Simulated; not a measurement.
## Single-point calculation of PdB$_{6}$

The run: single-point calculation of PdB$_{6}$ (Fm-3m, 7 atoms in the cell). Method and program: DFT, PBE, plane waves, PAW, no spin polarisation.

The structure was made by a generator, so it may or may not be a known phase.

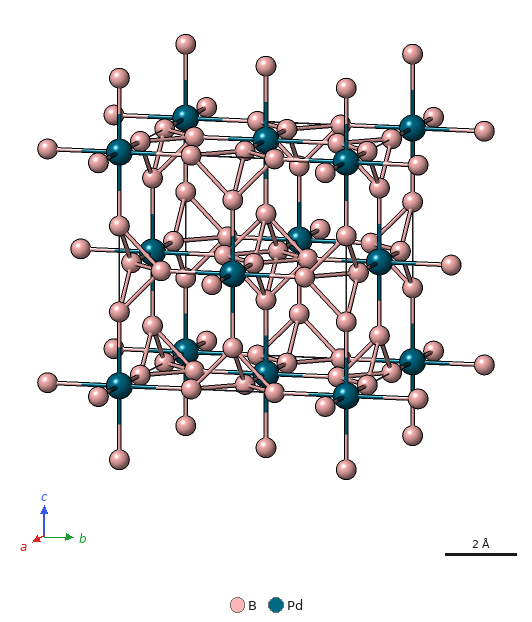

Fig. 1: The structure as given in the input (ball-and-stick view of the cell 4 times as large as that of the calculation, set on its symmetry axes, seen slightly off an axis; bonded neighbours outside the cell are drawn too). An atom can appear more than once, as a periodic image.

### Input file
```yaml
crystal:
  lattice:
    - [0.0, 3.3499799213, 3.3499799213]
    - [3.3499799213, 0.0, 3.3499799213]
    - [3.3499799213, 3.3499799213, 0.0]
  atoms:
    - { symbol: B, position: [0.3162765015, 0.6837234985, 0.6837234985] }
    - { symbol: B, position: [0.6837234985, 0.3162765015, 0.3162765015] }
    - { symbol: B, position: [0.6837234985, 0.3162765015, 0.6837234985] }
    - { symbol: B, position: [0.3162765015, 0.6837234985, 0.3162765015] }
    - { symbol: B, position: [0.6837234985, 0.6837234985, 0.3162765015] }
    - { symbol: B, position: [0.3162765015, 0.3162765015, 0.6837234985] }
    - { symbol: Pd, position: [0.0, 0.0, 0.0] }
basis:
  ecutwfc: 420
  precision: f64
kpoints:
  mp_grid: { grid: [10, 10, 10] }
hamiltonian:
  xc: pbe
scf:
  occupations: { method: gaussian, width: 0.1 }
  eigensolver: { kind: davidson }
output:
  forces: true
  eigenvalues: true
  stress: true
```

Machine: 1 thread of Intel Xeon @ 2.50GHz (Skylake/Cascade Lake), 189 GiB of memory available, shared host.

Launch command:
```bash
dft run input.yaml --threads 1 --pin off --max-ram 2560MiB --backend cpu --events-out ev --progress --plain --runs-dir out
```

### Log
```
Engine: dft, x86_64-unknown-linux-gnu
Pseudopotentials: kind: paw
Pseudopotential: B, paw, valence charge 3, recommended cutoff 420 eV (normal), B.paw
Pseudopotential: Pd, paw, valence charge 18, recommended cutoff 420 eV (normal), Pd.paw
Functional definition: PBE
  parameter kappa = 0.804
  parameter beta = 0.06672455060314922
  exchange = pbe_x(kappa = kappa, mu = beta*pi^2/3)
  correlation = pbe_c(beta = beta)
Crystal: 7 atoms, lattice volume = 75.189 Å³
Basis set: ecut = 420 eV, 1459 PW (Γ), exchange–correlation on 64×64×64 points (8 copies of the dense FFT grid, shifted against one another)
Bands: 25, of which v1, the nominal top of the filled ones, is band 18 counted from 1 (17 counted from 0)
Symmetry: 48 space group operations
Space group: Fm-3m (ITA 225), of the structure as read, at distance tolerance 4.2e-5 Å
k-points: 47 of 1000
Non-local potential: B, projectors of the file, l = 0: 2, l = 1: 2, l = 2: 1
Non-local potential: Pd, projectors of the file, l = 0: 2, l = 1: 2, l = 2: 2, l = 3: 1
PAW form: soft (Blöchl's): semilocal exchange-correlation on the pseudo side does not see the compensation charge
PAW one-centre angular grid: B, 110 points (default); XC on 64 Gauss nodes
PAW one-centre angular grid: Pd, 590 points (default); XC on 64 Gauss nodes
Initial density: superposition of atomic densities (neutral atoms: chi_scale 0, normalization atom), corrected by the library's trained network
Initial wavefunctions: pseudopotential atomic-orbital guess
Functional: x = pbe(κ = 0.804, μ = 0.2195149727645171), c = pbe(β = 0.06672455060314922)
SCF iter   1: F=—  HF=-7902.551750 eV  |F-HF|=—  |Δ(HF+E_count)|=         —  Δρ=1.68e-2  dr2=1.74e-1  ethr=1.77e-3  ⟨swp⟩=5.0  Hψ=5035  notcnv=0
preconditioner: auto → LDOS  [metal: Δε(μ)=0.029 eV  Ē_g=9.229 eV  σ=0.100 eV  W_gap=0.16  n_scr=14 (ndim 8)  ℏωp=22.7 eV  f_vac=0.029  D(μ)=2.83/eV (n_scr^D=14)  β→1.0]
SCF iter   2: F=—  HF=-7902.549163 eV  |F-HF|=—  |Δ(HF+E_count)|=   2.59e-3  Δρ=1.58e-2  dr2=1.79e-1  ethr=4.83e-4  ⟨swp⟩=3.2  Hψ=2980  notcnv=0
iter 3 solved again at ethr=4.17e-5 eV; its pass at ethr=4.83e-4 eV (dr2=1.50e-2 eV) is discarded
SCF iter   3: F=—  HF=-7902.517195 eV  |F-HF|=—  |Δ(HF+E_count)|=   3.20e-2  Δρ=4.57e-3  dr2=1.52e-2  ethr=4.17e-5  ⟨swp⟩=2.0  Hψ=4766  notcnv=0
SCF iter   4: F=—  HF=-7902.514665 eV  |F-HF|=—  |Δ(HF+E_count)|=   2.53e-3  Δρ=1.05e-3  dr2=8.67e-4  ethr=4.17e-5  ⟨swp⟩=2.6  Hψ=2082  notcnv=0
SCF iter   5: F=—  HF=-7902.514654 eV  |F-HF|=—  |Δ(HF+E_count)|=   1.10e-5  Δρ=1.16e-4  dr2=4.06e-6  ethr=2.41e-6  ⟨swp⟩=3.0  Hψ=2392  notcnv=0  defer=1
SCF iter   6: F=—  HF=-7902.514677 eV  |F-HF|=—  |Δ(HF+E_count)|=   2.30e-5  Δρ=5.28e-5  dr2=2.46e-6  ethr=1.13e-8  ⟨swp⟩=3.8  Hψ=2914  notcnv=0
SCF iter   7: F=-7902.514677 eV  HF=-7902.514677 eV  |F-HF|=9.62e-10  |Δ(HF+E_count)|=   1.82e-7  Δρ=3.59e-6  dr2=1.24e-8  ethr=6.83e-9  ⟨swp⟩=2.3  Hψ=2059  notcnv=0
the search or the solves at the SCF's close seem to have found levels that the self-consistency loop had missed (the run counts 4). By its estimate they hold under 1e-12 electrons; where the run keeps them, the occupations were computed again with them
SCF 1 converged in 7 iterations: F = -7902.514677 eV  dr2 = 1.24e-8
  Residual-converged pass: ⟨swp⟩=4.0  Hψ=2918  notcnv=0  max |occ|·‖R‖ = 6.6e-6 eV (tolerance 6.7e-6 eV)  dr2=8.75e-9  dr2_onsite=1.34e-10  max |Δocc| = 6.1e-10
  greatest PAW one-centre occupation: 0.999 electrons in one spin orbital (limit 2), on the Pd atom at site 6 (counted from 0), in its partial waves of l = 0
```

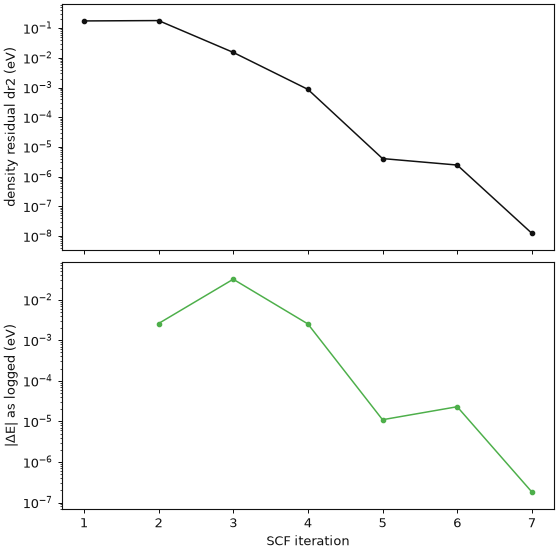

Fig. 2: Convergence of the self-consistent field: density residual dr2 and size of the energy change against the SCF iteration. The residual falls almost steadily, with no more than small rises.

```
SCF converged after 7 iterations
Free energy (F): -7902.514677 eV
Harris-Foulkes:  -7902.514677 eV  (|F-HF|=9.62e-10)
Internal energy: -7902.500540 eV  (E = F + TS)
E sigma→0 (E₀):  -7902.507609 eV
Entropy (-TS):   -0.014136 eV (-2.019 meV/atom)
Fermi energy:    7.409372 eV
--- Per-component energies (eV) ---
  E_band       = -333.494384
  E_kinetic    = 796.050083
  E_local      = -3331.736576  (includes V_loc(G=0)·N_el)
  E_nonlocal   = 285.039495
  E_hartree    = 1348.095599
  E_xc         = -357.551185
  E_vxc        = -435.250202  (∫ρ·V_xc dr)
  E_paw        = -4220.175563  (= ΣΔE_a)
  E_vpaw       = -343.794539  (= ΣTr[D̂ρ^β])
  E_aug_tail   = 0.000171  (compensation charges beyond the density's cutoff)
  E_ewald      = -2422.222565
  E_smearing   = -0.014136  (= −TS)
  E_closure    = 0.000000  (closes the sum)
  Σ components = -7902.514677   (vs F -7902.514677, Δ=0.00e0)
--- Forces (eV/Å), atoms counted from 1 ---
  atom   1  B      0.00426469    -0.00000000     0.00000000
  atom   2  B     -0.00426469     0.00000000     0.00000000
  atom   3  B      0.00000000     0.00426469    -0.00000000
  atom   4  B     -0.00000000    -0.00426469    -0.00000000
  atom   5  B      0.00000000    -0.00000000     0.00426469
  atom   6  B      0.00000000    -0.00000000    -0.00426469
  atom   7  Pd    -0.00000000     0.00000000     0.00000000
  max |Σ_I F_I| component: 1.76e-17 eV/Å
--- Stress (GPa, compression-positive) ---
        0.007284       0.000000       0.000000
        0.000000       0.007284      -0.000000
        0.000000      -0.000000       0.007284
  P = ⅓ Tr σ = 0.0073 GPa (0.073 kbar)
--- Band table (eV; the first three rows and the last of 47) ---
  k-point 0: bands = ["-77.6052", "-43.3185", "-43.3185", "-43.3185", "-6.7112", "1.1590", "1.6472", "1.6472", "1.6472", "2.2448", "2.2448", "3.0975", "3.0975", "3.0975", "6.9888", "6.9888", "6.9888", "7.7874", "7.7874", "7.7874", "12.1382", "12.1382", "14.5225", "14.9746", "14.9746"]
  k-point 1: bands = ["-77.6052", "-43.3185", "-43.3185", "-43.3185", "-6.6874", "0.7052", "1.4395", "1.4395", "2.0067", "2.4496", "2.4496", "3.2085", "3.2085", "3.3035", "6.6473", "6.8552", "6.8552", "7.7394", "7.7394", "7.8872", "12.3436", "12.3436", "14.7278", "14.8216", "14.8216"]
  k-point 2: bands = ["-77.6052", "-43.3186", "-43.3185", "-43.3185", "-6.6232", "0.1057", "1.1252", "1.1252", "2.3849", "2.7588", "2.7588", "3.5182", "3.5182", "3.8593", "5.9717", "6.4803", "6.4803", "7.6610", "7.6610", "7.9102", "12.8309", "12.8309", "14.4639", "14.4639", "15.1628"]
  k-point 46: bands = ["-77.6052", "-43.3187", "-43.3186", "-43.3186", "-6.3792", "0.0108", "0.2222", "0.3095", "2.1752", "2.4926", "3.6315", "3.9361", "4.1327", "4.3430", "5.9318", "6.3554", "6.4135", "7.1761", "8.6637", "8.9219", "11.7277", "13.0526", "13.4488", "13.6591", "14.1810"]
```

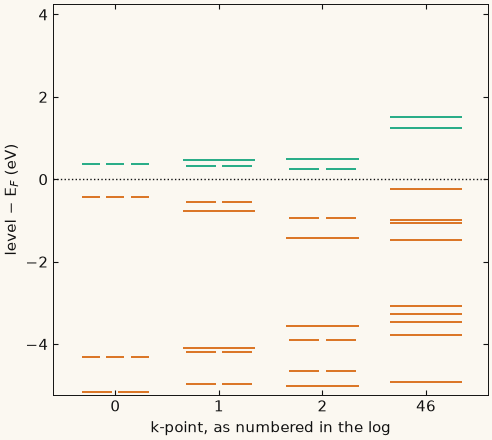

Fig. 3: Kohn–Sham levels near the Fermi level (dotted) at the few k-points that the log prints; levels within 0.02 eV of each other stand side by side. The system is metallic on the full mesh.

### Key numbers

```tsv
quantity	value
outcome	converged
space group (tolerance 0.01 Å)	Fm-3m (225)
electrons treated	36
free energy	−7902.5147 eV
Fermi energy	7.409 eV
gap on the k-point mesh	none (metallic)
pressure	0.01 GPa
largest force (length of the vector)	0.004 eV/Å
wall time	18 s
peak memory	0.37 GiB
```

### Remarks

Settings chosen away from the usual ones: scf.eigensolver.kind set to davidson; basis.precision set to f64.
